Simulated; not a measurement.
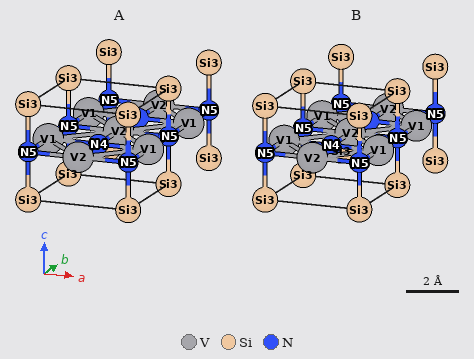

Two geometries of a crystal of V2SiN2 (a generated structure, set up in P4/mmm) (coarse preliminary run), drawn at one scale. One is the start of a relaxation, the other its converged end. The picture is a ball-and-stick view of the cell of the calculation, repeated 1 × 2 × 1 with one cell outlined, seen slightly off an axis.

Computed with DFT PBE, scalar-relativistic, plane waves, PAW. Set-up: plane-wave cutoff 420 eV; k-point mesh 4 × 4 × 4; occupations gaussian; smearing width 0.1 eV; collinear spin; cell and atoms relaxed; force threshold 0.04 eV/Å; at most 70 steps.

Question: Which geometry has the lower energy?

Answer: Structure B is the relaxed one. The energy falls by 0.742 eV per cell of the calculation in 3 accepted moves (4 points after the start). All forces vanish by symmetry, so only the cell relaxes. Pressure: −19.52 GPa at the start and −0.07 GPa at the end. At 1 point the geometry stayed and the basis and grid were re-selected for the new cell (energy shift of 9.7 meV per cell of the calculation at most each time). The atoms keep their places relative to the cell (all moves are under 0.005 Å). The volume changes by −12.9 %, with a = b 4.221 → 3.974 Å (−5.8 %), c 3.870 → 3.803 Å (−1.7 %). Some distances before and after: V1–V2 2.985 → 2.810 Å, V1–N4 2.110 → 1.987 Å, Si3–N5 1.935 → 1.902 Å. The space group stays P4/mmm (No. 123). The run may lie on a higher electronic state than the lowest, so the end point isn't shown to be the ground-state structure. The run took 45 s on 1 thread of Intel(R) Xeon(R) Platinum 8375C CPU @ 2.90GHz (Ice Lake), with other jobs on the host, peak memory 0.49 GiB.

Limits of the set-up: the k-point mesh is coarse for a cell with partly filled bands.
